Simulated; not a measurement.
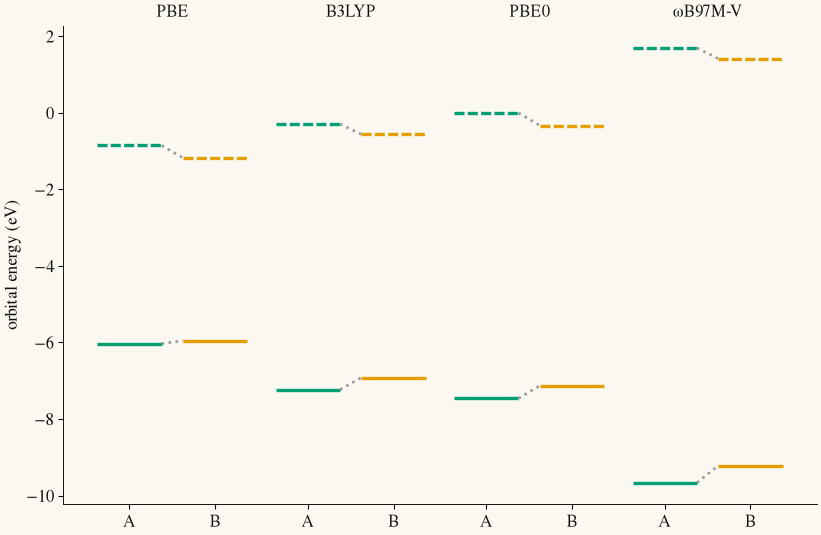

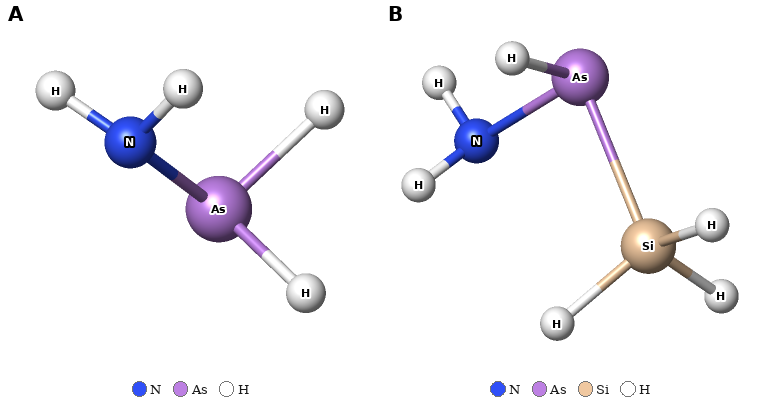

One change: A, AsNH₄ (SMILES N[AsH2]), becomes B, SiAsNH₆ (SMILES N[AsH][SiH3]). H on As is replaced by SiH₃. HOMO (solid) and LUMO (dashed) computed in def2-TZVPP at PBE0-D4/def2-TZVP geometries, both minima by their frequencies, gas phase. Empty levels above zero depend strongly on the basis.

What does the change do to HOMO and LUMO?

PBE: the HOMO rises by 0.08 eV, the LUMO falls by 0.32 eV, and the separation goes from 5.18 to 4.78 eV. B3LYP: the HOMO rises by 0.31 eV, the LUMO falls by 0.27 eV, and the separation goes from 6.94 to 6.35 eV. PBE0: the HOMO rises by 0.33 eV, the LUMO falls by 0.33 eV, and the separation goes from 7.46 to 6.79 eV. ωB97M-V: the HOMO rises by 0.45 eV, the LUMO falls by 0.28 eV, and the separation goes from 11.36 to 10.63 eV.

Do the functionals agree on the effect?

They agree on the direction for both levels; the HOMO shift lies between 0.08 and 0.45 eV and the LUMO shift between −0.33 and −0.27 eV, while the separations themselves differ by up to 6.2 eV between functionals.
